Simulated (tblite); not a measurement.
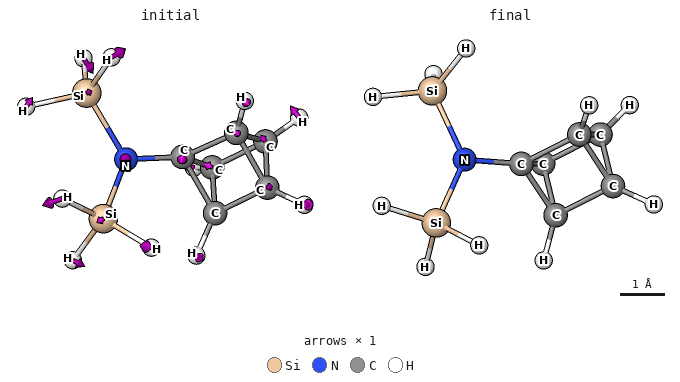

The structure of C6H11NSi2 before (left) and after (right) a relaxation, at one scale. The purple arrows give the displacements, at their true length.

The picture is a ball-and-stick view, seen at a tilt.

Level of theory: GFN2-xTB geometry optimisation, gas phase in tblite. 

### Summarise the run.

Over 102 geometry steps the energy falls by 109.9 kJ/mol. The atom that moves furthest after the best rigid fit is an H atom (0.58 Å). By element the largest moves are H 0.58 Å, N 0.39 Å, C 0.30 Å, Si 0.21 Å. Near-neighbour distances that change, for instance: C–C 1.435 → 1.539 Å, C–C 1.464 → 1.553 Å, C–C 1.448 → 1.512 Å, C–N 1.352 → 1.403 Å. Among the angles between lasting bonds that change: Si–N–Si 113.7° → 129.1°, N–C–C 119.0° → 131.6°, H–Si–H 105.4° → 112.2°. The run took 0.94 s on 1 thread of Arm Neoverse V1 (shared host).
